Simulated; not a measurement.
# States layer by layer in SrZrO₃ (001), SrO faces, 5 units

The density of states of SrZrO₃ (001), SrO faces, 5 units, projected onto the atoms of each layer (r²SCAN, 6 × 6 k-points in the plane). Symbols along the top name the layers, the dashed line is the valence edge. The brightest or darkest 1 % of values share one colour.

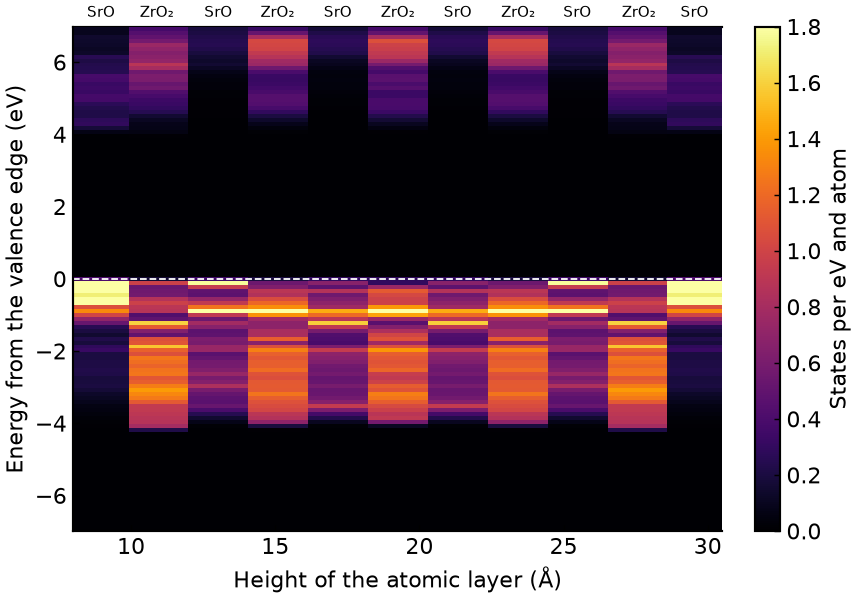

On this mesh of k-points the gap is 3.92 eV, and no layer has states in it. In the top 1 eV of the valence band the SrO layers at 9.0 and 29.5 Å have the most states per atom (1.93 per eV), in the lowest 1 eV of the conduction band the SrO layers at 9.0 and 29.5 Å (0.20).

Unless a measurement is named, the values are calculated.

Measured cost: 9.8 min on 4 threads of Arm Neoverse V2, shared host (relaxation of atoms and DOS, r2SCAN, Sr6Zr5O16, 27 atoms, k-mesh 6×6×1, cutoff 500 eV).
